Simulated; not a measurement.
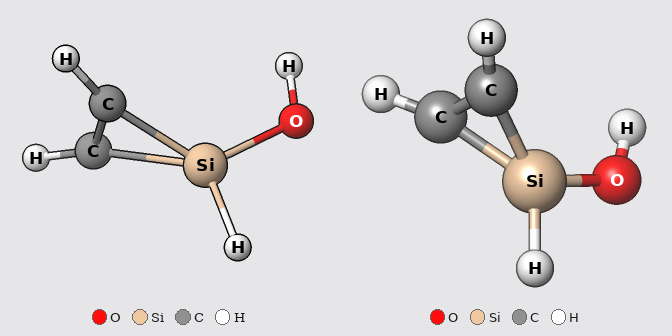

Two views of one molecule.

> Which formula does it have?

C₂H₄OSi, 8 atoms: 2 carbon, 4 hydrogen, 1 oxygen and 1 silicon.

> How many atoms are distinct by symmetry?

6: 1 O, 1 Si, 2 C, 1 H, 1 H, 2 H.

> What is the point group of this geometry?

Cs.

More results for the same structure follow; atom numbers are the same in all pictures, views and colours differ. The computed structure is the end point of a PBE0-D4/def2-TZVP optimisation. No frequency run is at hand to confirm it as a minimum.

**Dipole moment**

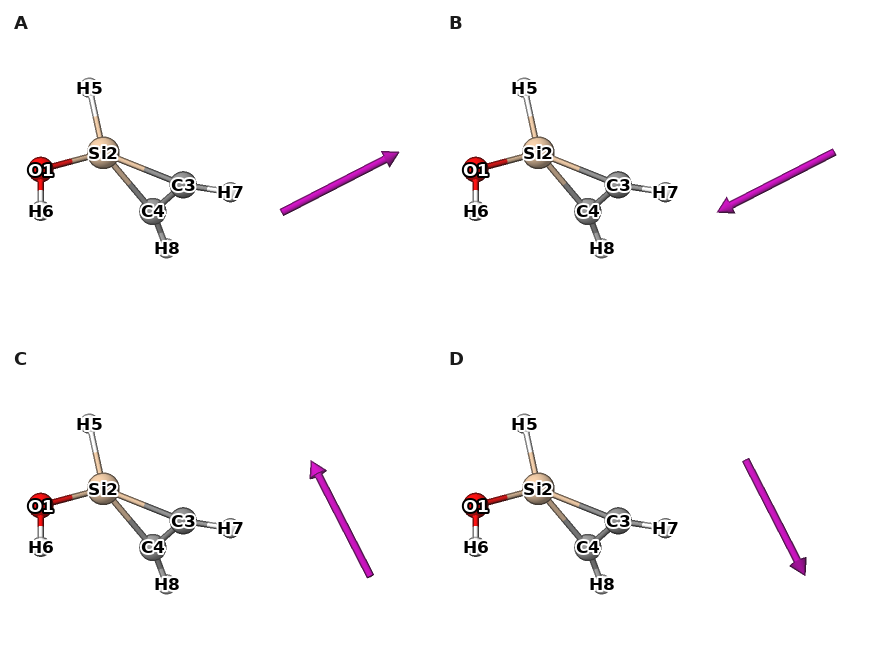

The same molecule four times, each with an arrow. No frequency run is at hand to confirm it as a minimum. Properties computed with RKS PBE0-D4/def2-TZVP.

> Which arrow points along the dipole moment, from the negative to the positive end?

D. The dipole moment is 1.59 D; it points from the side of H5 to the side of H7, H8 (the outermost atoms at the two ends).

**Electronic properties**

No frequency run is at hand to confirm it as a minimum. Method: RKS PBE0-D4/def2-TZVPP.

> Give the dispersion correction at this level.

−12.0 kJ/mol.

> Estimate the HOMO–LUMO gap.

6.95 eV.

> Give the HOMO energy (Kohn–Sham orbital) at this level.

−7.27 eV.

**Charges**

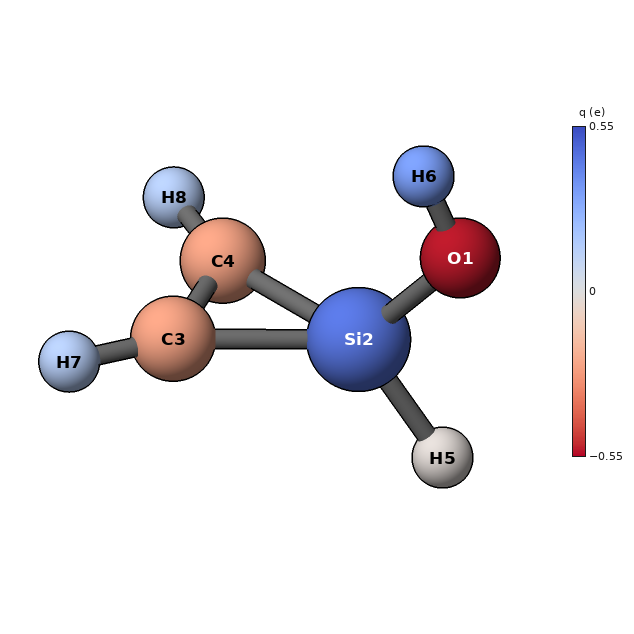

Atoms are coloured by their Mulliken charges. No frequency run is at hand to confirm it as a minimum. Method: RKS PBE0-D4/def2-TZVP.

List the Mulliken charges.

```json
{"atom": "O1", "value (e)": "−0.52"}
{"atom": "Si2", "value (e)": "0.44"}
{"atom": "C3", "value (e)": "−0.24"}
{"atom": "C4", "value (e)": "−0.24"}
{"atom": "H5", "value (e)": "−0.02"}
{"atom": "H6", "value (e)": "0.32"}
{"atom": "H7", "value (e)": "0.14"}
{"atom": "H8", "value (e)": "0.14"}
```

Mulliken values depend strongly on the basis set and can even reverse the polarity of a bond.

Wall-clock times with 8 atoms in the input: PBE0-D4/def2-TZVPP, 2.8 s; PBE0-D4/def2-TZVP, 22 s. They ran on 2 threads of Arm Neoverse V2. Launch command: `dft run in.yaml --threads 2 --pin off --events-out ev --progress --plain --max-ram 4352MiB`. The times give a sense of scale, and aren't a controlled comparison. The hosts were shared, and the program was a development build.
